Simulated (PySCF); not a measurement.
C$_{6}$H$_{8}$O (SMILES COC1=CCC=C1)

Input file:

```
{"job": {"kind": "nmr", "xc": "PBE0", "basis": "pcSseg-1"}, "charge": 0, "multiplicity": 1}
C      1.949298    -0.493683     0.642733
O      1.087221     0.361449    -0.054765
C     -0.212709     0.039145    -0.026122
C     -0.851811    -0.998792     0.571986
C     -2.313017    -0.868584     0.276445
C     -2.408080     0.369859    -0.559684
C     -1.176949     0.889020    -0.728187
H      2.966152    -0.097861     0.526183
H      1.693955    -0.531724     1.716918
H      1.909567    -1.520933     0.238172
H     -0.413107    -1.798496     1.165607
H     -2.715725    -1.746767    -0.263140
H     -2.924290    -0.778157     1.194449
H     -3.341540     0.769195    -0.957934
H     -0.898147     1.785559    -1.282956
```

Run with:

```sh
OMP_NUM_THREADS=1 python probes_run.py task.json out
```

Geometry: PBE0-D3(BJ)/def2-SVP.

Level of theory: PBE0/pcSseg-1, SCF density, gas phase, non-relativistic in PySCF 2.14.0.

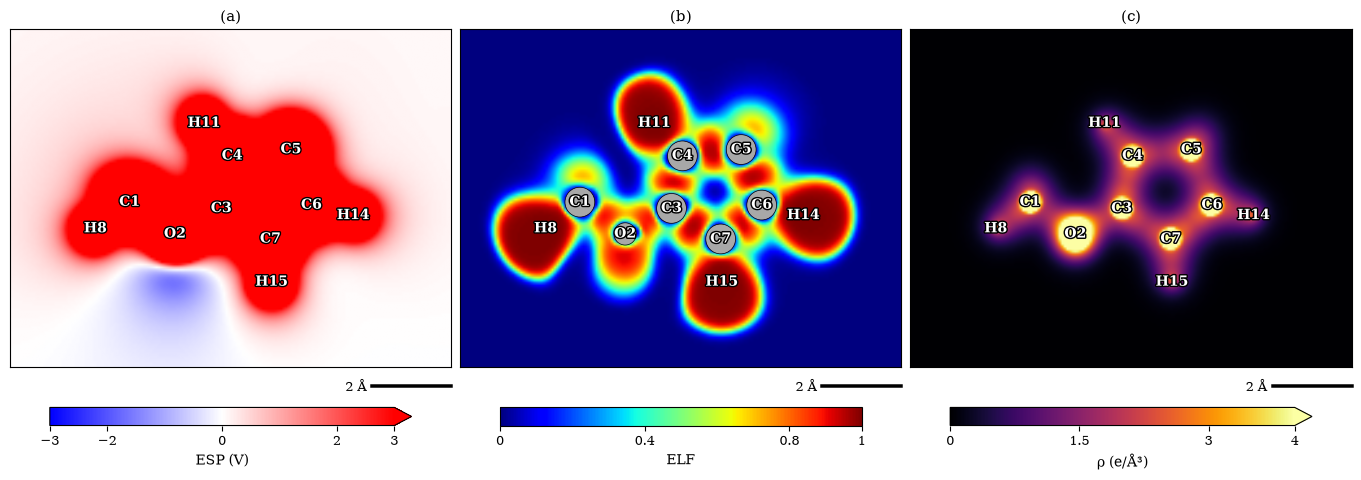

Figure 1. (a) electrostatic potential; (b) electron localisation function; (c) electron density on the plane of atoms C3, C4 and C5. Grey discs cover the atomic cores in the ELF map.

Read the bonding off the picture.

- Atoms in the plane: C, O and H.
- C–O (1.34 Å): ρ is about 2.4 e/Å³ halfway; the ELF peaks at about 0.90 between the atoms (a shared but strongly polarised pair).
- C–C (1.35 Å): ρ is about 2.2 e/Å³ halfway; the ELF peaks at about 0.95 between the atoms, as expected for a covalent bond.
- C–H (1.09 Å): ρ is about 2 e/Å³ halfway; the ELF climbs to about 1 towards the hydrogen, as it does in any bond to H (an ordinary covalent bond to hydrogen).
- C–O (1.40 Å): ρ is about 2.1 e/Å³ halfway, with its minimum of 1.8 e/Å³ about 0.5 Å from C; the ELF peaks at about 0.90 between the atoms, as expected for a shared but strongly polarised pair.
- C–C (1.46 Å): the density is about 1.9 e/Å³ at the midpoint; the ELF peaks at about 0.95 between the atoms: localised, covalent bonding.
- The ELF also peaks beside O2, away from the bonds: lone-pair regions.
- In this plane, outside the dense part of the molecule, the potential is most negative (−1.6 V) near O2.

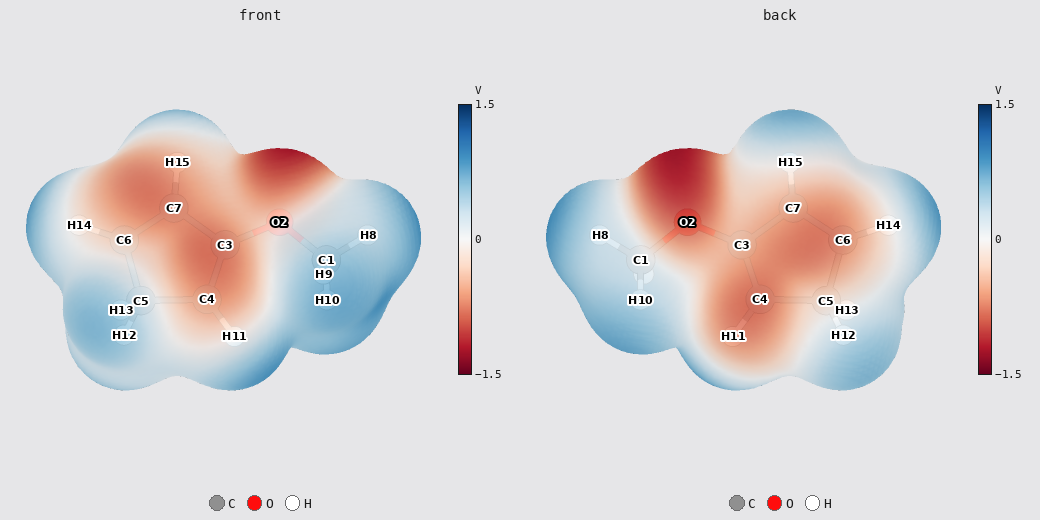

Figure 2. The molecular electrostatic potential painted on the density surface at 0.002 e/bohr³, seen from the front and from behind; red is negative and blue positive.

Describe the electrostatic potential map.

The most negative region (about −1.2 V, or −28 kcal/mol for a unit charge) lies over O2, the most positive (about +0.9 V, or +21 kcal/mol for a unit charge) over C1, H8, H11 and H14. O2 is a likely acceptor of a hydrogen bond.

What dipole moment does the calculation give?

Its dipole moment is 1.17 D.

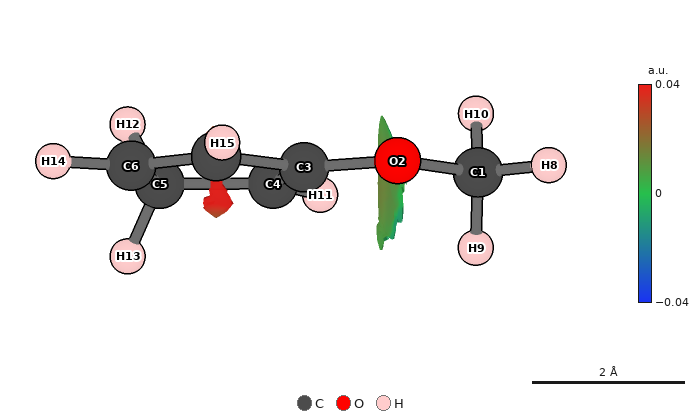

Figure 3. Non-covalent interaction (NCI) plot: the surface where the reduced density gradient is 0.6, for densities under 0.05 a.u., coloured by sign(λ₂)ρ; seen from one side.

What holds or crowds the atoms apart from the covalent bonds?

- Between C4 and H11 on one side and C1 and H9 on the other: a weak contact, attractive (blue-green) on one side and crowded (olive to red) on the other
- Inside the ring or cage of C3, C4, C5, C6 and C7: steric crowding (red) (×2)

Run time: the PBE0/pcSseg-1 NMR shielding run behind this (15 atoms in its input) took 21 s of wall time on one thread of Intel Xeon Platinum 8488C, with a peak memory of 0.95 GiB. The host was shared with other jobs.
